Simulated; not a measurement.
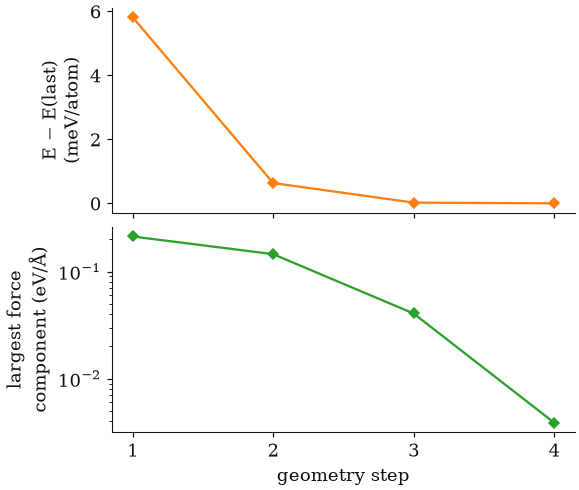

Source: calculation with the program.

History of a geometry optimisation. The volume is held, while cell shape and atoms may move. A closing SCF on a freshly chosen basis isn't drawn.

```
crystal:
  lattice:
    - [-2.4959886319, 2.4959886319, 5.8645305853]
    - [2.4959886319, -2.4959886319, 5.8645305853]
    - [2.4959886319, 2.4959886319, -5.8645305853]
  atoms:
    - { symbol: Hg, position: [0.1108332107, 0.1108332107, 0.0] }
    - { symbol: Hg, position: [0.8891667893, 0.8891667893, 0.0] }
    - { symbol: At, position: [0.349569104, 0.349569104, 0.0] }
    - { symbol: At, position: [0.650430896, 0.650430896, 0.0] }
basis:
  ecutwfc: 600
  ecutrho_ratio: 5
kpoints:
  mp_grid: { grid: [6, 6, 6] }
hamiltonian:
  xc: pbesol
scf:
  occupations: { method: gaussian, width: 0.05 }
output:
  forces: true
  stress: true
  eigenvalues: true
relax:
  f_tol: 0.04
  max_steps: 40
  cell: { stress_tol: 0.4, fix: [volume] }
```

Q: How did the optimisation end?

A: The optimisation met its thresholds at geometry 4, counting the start as the first. The energy fell by about 5.8 meV/atom from the first step to the last. The largest force component goes from about 0.21 eV/Å at the start to 4 × 10⁻³ eV/Å at the end. The cell changes shape at fixed volume (not drawn): a, b and c change by +1 %, +1 % and +1 %.

The PBEsol fixed-volume relaxation behind this (4 atoms in its input) needed 40 s (wall time) on 4 threads (processor not recorded). The program was a development build.
